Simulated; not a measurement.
```xyz
6

S     0.4414   -0.5543   -1.5437
H     0.6661    0.7223   -1.8894
H    -0.8534   -0.4822   -1.8869
O    -0.9972   -0.6063    1.7734
C    -0.0829    0.1025    1.7655
O     0.8260    0.8181    1.7810
```

Geometry: PBE0-D4/def2-TZVP.

Theory: RKS PBE0-D4/def2-TZVPPD.

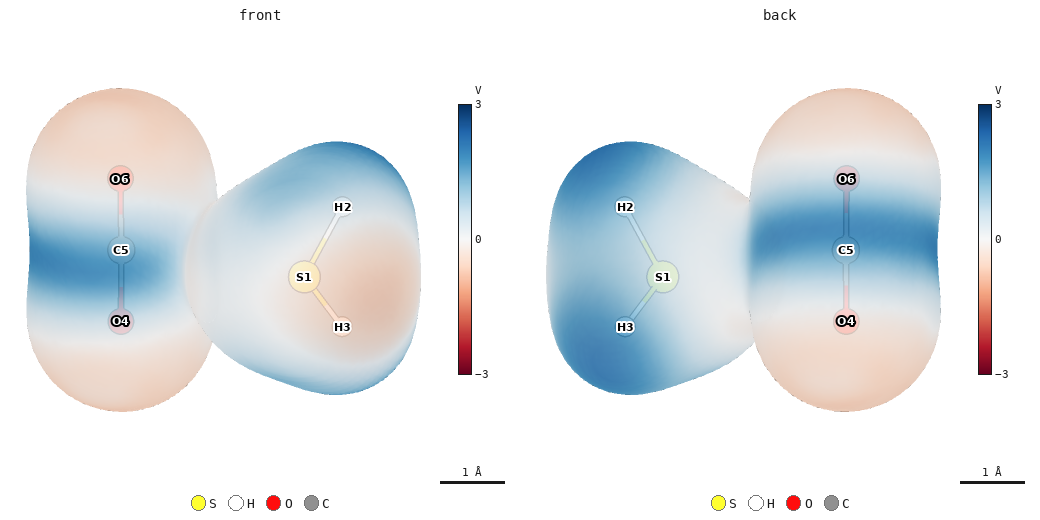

H2S···CO2 (SMILES S.O=C=O). The molecular electrostatic potential painted on the density surface at 0.004 e/bohr³, seen from the front and from behind; the colour scale runs from red (negative) to blue (positive).

Question: Describe the electrostatic potential map.

Answer: The most negative region (about −0.7 V, or −16 kcal/mol for a unit charge) lies over S1, the most positive (about +2.1 V, or +48 kcal/mol for a unit charge) over H2 and H3.

Time and hardware: the PBE0-D4/def2-TZVPPD run behind this (6 atoms in its input) needed 1.6 s (wall time) on 4 threads of Intel Xeon Platinum 8488C. The host was shared, so the time is rough. The program was a development build.
